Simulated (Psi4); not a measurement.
## C2H2F4: single-point calculation

C2H2F4, SMILES FCC(F)(F)F, computed with wB97X-D/def2-SVPD, RKS (Psi4 1.11).

The geometry comes from this level: PBE0-D4/def2-TZVP.

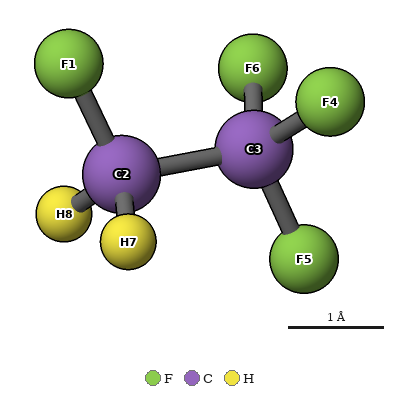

The structure as given in the input (ball-and-stick view, seen at a tilt; atoms are numbered from 1 in the order of the input). Bond lengths as drawn: C–C 1.51 Å, C–F 1.33 to 1.36 Å and C–H 1.09 Å.

**Input (job.inp)**
```
memory 1600 mb

molecule mol {
  0 1
  F     -0.224600    -1.506500     0.915200
  C     -0.211200    -0.737800    -0.211700
  C      0.211200     0.674300     0.135500
  F      1.434400     0.711300     0.662400
  F      0.217100     1.411800    -0.982100
  F     -0.624600     1.243600     1.002900
  H      0.502000    -1.148600    -0.930100
  H     -1.212300    -0.705100    -0.647900
  symmetry c1
}

set basis def2-SVPD
set scf_type df
set soscf true

energy_value = energy('wb97x-d')
print_variables()
```

Hardware: 1 thread of Intel Xeon (Granite Rapids), 64 GiB of memory available, shared host.

Launched with:
```bash
psi4 -i job.inp -o job.out -n 1
```

**Log**
```
Psi4 1.11 release

   => Loading Basis Set <=

    Name: DEF2-SVPD
    Role: ORBITAL
    Keyword: BASIS

   => WB97X-D: Empirical Dispersion <=

    Chai and Head-Gordon Dispersion Correction

        s6 =       1.000000

         ---------------------------------------------------------
                                   SCF
                              RKS Reference
                        1 Threads,   1525 MiB Core
         ---------------------------------------------------------

  ==> Geometry <==

    Molecular point group: c1
    Full point group: C1

    Geometry (in Angstrom), charge = 0, multiplicity = 1:

       Center              X                  Y                   Z               Mass
    ------------   -----------------  -----------------  -----------------  -----------------
         F           -0.367004330258    -1.827163275377     0.642065002522    18.998403162730
         C           -0.353604330258    -1.058463275377    -0.484834997478    12.000000000000
         C            0.068795669742     0.353636724623    -0.137634997478    12.000000000000
         F            1.291995669742     0.390636724623     0.389265002522    18.998403162730
         F            0.074695669742     1.091136724623    -1.255234997478    18.998403162730
         F           -0.767004330258     0.922936724623     0.729765002522    18.998403162730
         H            0.359595669742    -1.469263275377    -1.203234997478     1.007825032230
         H           -1.354704330258    -1.025763275377    -0.921034997478     1.007825032230

  Running in c1 symmetry.

  Rotational constants: A =      0.17920  B =      0.09358  C =      0.09220 [cm^-1]
  Rotational constants: A =   5372.36916  B =   2805.47529  C =   2764.03758 [MHz]
  Nuclear repulsion =  273.039960987056929

  Charge       = 0
  Multiplicity = 1
  Electrons    = 50
  Nalpha       = 25
  Nbeta        = 25

  ==> Algorithm <==

  SCF Algorithm Type is DF.
  DIIS enabled.
  MOM disabled.
  Fractional occupation disabled.
  Guess Type is SAD.
  Energy threshold   = 1.00e-06
  Density threshold  = 1.00e-06
  Integral threshold = 1.00e-12

  ==> Primary Basis <==

  Basis Set: DEF2-SVPD
    Blend: DEF2-SVPD
    Number of shells: 60
    Number of basis functions: 148
    Number of Cartesian functions: 160
    Spherical Harmonics?: true
    Max angular momentum: 2

  ==> DFT Potential <==

   => LibXC <=

    Version 7.1.2

   => Composite Functional: WB97X-D <=

    wB97X-D Hyb-GGA Exchange-Correlation Functional

    Deriv               =              1
    GGA                 =           TRUE
    Meta                =          FALSE

    Exchange Hybrid     =           TRUE
    MP2 Hybrid          =          FALSE

   => Exchange-Correlation Functionals <=

    1.0000   wB97X-D range-separated functional

   => Exact (HF) Exchange <=

    0.7780            HF,LR [omega = 0.2000]
    0.2220               HF

   => LibXC Density Thresholds  <==

    XC_HYB_GGA_XC_WB97X_D:  1.00E-14

   => Molecular Quadrature <=

    Radial Scheme          =       TREUTLER
    Pruning Scheme         =           NONE
    Nuclear Scheme         =       TREUTLER

    Blocking Scheme        =         OCTREE
    BS radius alpha        =              1
    Pruning alpha          =              1
    Radial Points          =             75
    Spherical Points       =            302
    Total Points           =         173514
    Total Blocks           =           1352
    Max Points             =            256
    Max Functions          =            146
    Weights Tolerance      =       1.00E-15

   => Loading Basis Set <=

    Name: (DEF2-SVPD AUX)
    Role: JKFIT
    Keyword: DF_BASIS_SCF

  ==> Integral Setup <==

  DFHelper Memory: AOs need 0.247 GiB; user supplied 0.469 GiB.
  SCF_SUBTYPE=INCORE selected. In-core MEM_DF algorithm will be used.
  Using in-core AOs.

  ==> MemDFJK: Density-Fitted J/K Matrices <==

    J tasked:                   Yes
    K tasked:                   Yes
    wK tasked:                  Yes
    Omega:                2.000E-01
    Memory [MiB]:               480
    Algorithm:                 Core
    Schwarz Cutoff:           1E-12
    Mask sparsity (%):       0.6392
    Fitting Condition:        1E-10

   => Auxiliary Basis Set <=

  Basis Set: (DEF2-SVPD AUX)
    Blend: DEF2-UNIVERSAL-JKFIT
    Number of shells: 162
    Number of basis functions: 494
    Number of Cartesian functions: 590
    Spherical Harmonics?: true
    Max angular momentum: 4

  Cached 100.0% of DFT collocation blocks in 0.648 [GiB].

  Minimum eigenvalue in the overlap matrix is 2.8857108756E-04.
  Reciprocal condition number of the overlap matrix is 2.8321695903E-05.
    Using symmetric orthogonalization.

  ==> Pre-Iterations <==

  SCF Guess: Superposition of Atomic Densities via on-the-fly atomic UHF (no occupation information).

   -------------------------
    Irrep   Nso     Nmo
   -------------------------
     A        148     148
   -------------------------
    Total     148     148
   -------------------------

  ==> Iterations <==

                           Total Energy        Delta E     RMS |[F,P]|

   @DF-RKS iter SAD:  -476.00843635329426   -4.76008e+02   0.00000e+00
   @DF-RKS iter   1:  -476.20658479056675   -1.98148e-01   3.91857e-03 ADIIS/DIIS
   @DF-RKS iter   2:  -476.21455688122870   -7.97209e-03   4.08513e-03 ADIIS/DIIS
   @DF-RKS iter   3:  -476.32334802667486   -1.08791e-01   3.35716e-04 SOKS, nmicro=5
   @DF-RKS iter   4:  -476.32442625764901   -1.07823e-03   4.60160e-06 SOKS, nmicro=5
   @DF-RKS iter   5:  -476.32442646621428   -2.08565e-07   8.81238e-08 SOKS, nmicro=conv
  Energy and wave function converged.

  ==> Post-Iterations <==

   Electrons on quadrature grid:
      Ntotal   =   49.9999902857 ; deviation = -9.714e-06

    Orbital Energies [Eh]
    ---------------------

    Doubly Occupied:

       1A    -24.879412     2A    -24.875858     3A    -24.875803
       4A    -24.848434     5A    -10.570813     6A    -10.418951
       7A     -1.432602     8A     -1.338870     9A     -1.335933
      10A     -1.324791    11A     -0.895044    12A     -0.786364
      13A     -0.715659    14A     -0.715637    15A     -0.690179
      16A     -0.625518    17A     -0.622528    18A     -0.583779
      19A     -0.582848    20A     -0.555447    21A     -0.542835
      22A     -0.541853    23A     -0.523598    24A     -0.473623
      25A     -0.465356

    Virtual:

      26A      0.082171    27A      0.105109    28A      0.125351
      29A      0.135265    30A      0.154310    31A      0.176615
      32A      0.180204    33A      0.181960    34A      0.201633
      35A      0.213508    36A      0.241457    37A      0.241923
      38A      0.250796    39A      0.257309    40A      0.265382
      41A      0.282286    42A      0.299552    43A      0.315163
      44A      0.318644    45A      0.321920    46A      0.341585
      47A      0.371486    48A      0.379833    49A      0.388018
      50A      0.398293    51A      0.421727    52A      0.424073
      53A      0.452301    54A      0.456940    55A      0.467566
      56A      0.481914    57A      0.500242    58A      0.526144
      59A      0.533199    60A      0.562439    61A      0.566780
      62A      0.575972    63A      0.597311    64A      0.604662
      65A      0.645911    66A      0.652269    67A      0.700868
      68A      0.739556    69A      0.751871    70A      0.758937
      71A      0.780438    72A      0.796234    73A      0.809811
      74A      0.810314    75A      0.839074    76A      0.851555
      77A      0.863246    78A      0.875668    79A      0.891179
      80A      0.917386    81A      0.919572    82A      0.928149
      83A      0.948099    84A      0.978705    85A      0.981338
      86A      1.018941    87A      1.042948    88A      1.068859
      89A      1.084610    90A      1.095734    91A      1.114763
      92A      1.125320    93A      1.202888    94A      1.224865
      95A      1.336505    96A      1.345034    97A      1.601810
      98A      1.637904    99A      1.653882   100A      1.683686
     101A      1.727220   102A      1.820111   103A      1.842199
     104A      1.843871   105A      1.865974   106A      1.886841
     107A      1.965027   108A      1.993227   109A      2.007664
     110A      2.055708   111A      2.069883   112A      2.074043
     113A      2.139549   114A      2.156163   115A      2.186288
     116A      2.191485   117A      2.225216   118A      2.259324
     119A      2.320782   120A      2.403896   121A      2.477983
     122A      2.491385   123A      2.545079   124A      2.545845
     125A      2.585458   126A      2.630651   127A      2.983755
     128A      3.084133   129A      3.320933   130A      3.393348
     131A      3.394100   132A      3.405596   133A      3.412304
     134A      3.426699   135A      3.454680   136A      3.465849
     137A      3.470724   138A      3.493981   139A      3.499662
     140A      3.564048   141A      3.599350   142A      3.609935
     143A      3.769823   144A      3.772496   145A      3.863154
     146A      3.982893   147A      4.097760   148A      4.106455

    Final Occupation by Irrep:
              A
    DOCC [    25 ]
    NA   [    25 ]
    NB   [    25 ]

  @DF-RKS Final Energy:  -476.32442646621428

   => Energetics <=

    Nuclear Repulsion Energy =            273.0399609870569293
    One-Electron Energy =               -1202.5988035175032564
    Two-Electron Energy =                 490.8510592641674748
    DFT Exchange-Correlation Energy =     -37.6144937223064133
    Empirical Dispersion Energy =          -0.0021494776290015
    VV10 Nonlocal Energy =                  0.0000000000000000
    Total Energy =                       -476.3244264662142768

Computation Completed

Properties will be evaluated at   0.000000,   0.000000,   0.000000 [a0]

Properties computed using the SCF density matrix

 Multipole Moments:

 ------------------------------------------------------------------------------------
     Multipole            Electronic (a.u.)      Nuclear  (a.u.)        Total (a.u.)
 ------------------------------------------------------------------------------------

 L = 1.  Multiply by 2.5417464519 to convert [e a0] to [Debye]
 Dipole X            :          0.9444074           -1.1523862           -0.2079788
 Dipole Y            :          2.5294362           -2.8838426           -0.3544064
 Dipole Z            :          1.7628316           -2.4686435           -0.7058119
 Magnitude           :                                                    0.8167187

 ------------------------------------------------------------------------------------

	total time  =         15 seconds =       0.25 minutes

  Variable Map:
  ----------------------------------------------------------------------------
  "CURRENT ENERGY"                       =>    -476.324426466214
  "CURRENT REFERENCE ENERGY"             =>    -476.324426466214
  "DD SOLVATION ENERGY"                  =>       0.000000000000
  "DFT FUNCTIONAL TOTAL ENERGY"          =>    -476.322276988585
  "DFT TOTAL ENERGY"                     =>    -476.324426466214
  "DFT VV10 ENERGY"                      =>       0.000000000000
  "DFT XC ENERGY"                        =>     -37.614493722306
  "DISPERSION CORRECTION ENERGY"         =>      -0.002149477629
  "GRID ELECTRONS ALPHA"                 =>      24.999995142857
  "GRID ELECTRONS BETA"                  =>      24.999995142857
  "GRID ELECTRONS TOTAL"                 =>      49.999990285715
  "NUCLEAR REPULSION ENERGY"             =>     273.039960987057
  "ONE-ELECTRON ENERGY"                  =>   -1202.598803517503
  "PCM POLARIZATION ENERGY"              =>       0.000000000000
  "PE ENERGY"                            =>       0.000000000000
  "SCF ITERATION ENERGY"                 =>    -476.324426466214
  "SCF ITERATIONS"                       =>       5.000000000000
  "SCF TOTAL ENERGY"                     =>    -476.324426466214
  "TWO-ELECTRON ENERGY"                  =>     490.851059264167
  "WB97X-D DISPERSION CORRECTION ENERGY" =>      -0.002149477629
  "XC GRID RADIAL POINTS"                =>      75.000000000000
  "XC GRID SPHERICAL POINTS"             =>     302.000000000000
  "XC GRID TOTAL POINTS"                 =>  173514.000000000000

  Array Variable Map:
  ----------------------------------------------------------------------------
  "CURRENT DIPOLE"                       =>      -0.207978753698 ... -0.705811892176 1 by 3
  "SCF DIPOLE"                           =>      -0.207978753698 ... -0.705811892176 1 by 3
  "SCF TOTAL ENERGIES"                   =>    -476.008436353294 ... -476.324426466214 1 by 6

    Psi4 run time: 0:00:14.72
```

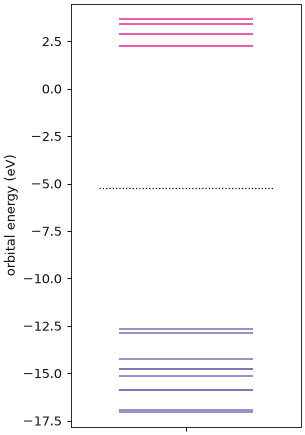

Orbital energies near the frontier; the dotted line parts filled from empty levels, and levels within 0.02 eV of each other stand side by side. Highest filled −12.66 eV, lowest empty 2.24 eV, 14.90 eV apart.

**Results in brief**

```json
{"quantity": "outcome", "value": "converged"}
{"quantity": "total energy", "value": "−476.324426 hartree"}
{"quantity": "dispersion energy", "value": "−0.002149 hartree"}
{"quantity": "basis functions", "value": "148"}
{"quantity": "HOMO", "value": "−12.66 eV"}
{"quantity": "LUMO", "value": "2.24 eV"}
{"quantity": "dipole moment", "value": "2.08 D"}
{"quantity": "wall time", "value": "16 s"}
{"quantity": "peak memory", "value": "1.1 GiB"}
```
